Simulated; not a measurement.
# The potential across Ag(100)-p(2x2)-O, top site

A slab of Ag(100)-p(2x2)-O, top site between vacuum on both sides (PBE, 10 × 10 k-points in the plane). The curve is the electrostatic potential energy of an electron, averaged over planes parallel to the surface; zero is the Fermi level.

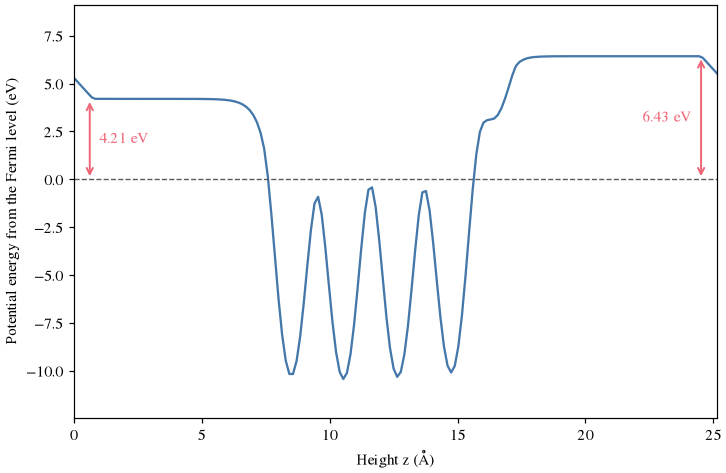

Away from the slab the potential is flat, and its height above the Fermi level is the work function: 6.43 eV on the upper face and 4.21 eV on the lower one. The difference of 2.22 eV is the step that the slab's dipole makes between its two sides. The kink at the cell's edge is the counter-step of the dipole correction. Near the atoms the curve depends on how their cores are smoothed; only its flat parts count here. With so few layers the work function can still change by about a tenth of an eV as the slab grows.

Unless a measurement is named, the values are calculated.

The run (SCF and DOS, PBE, Ag16O, 17 atoms, k-mesh 10×10×1, cutoff 420 eV) took 2.5 min on 8 threads of Arm Neoverse N1, shared host.
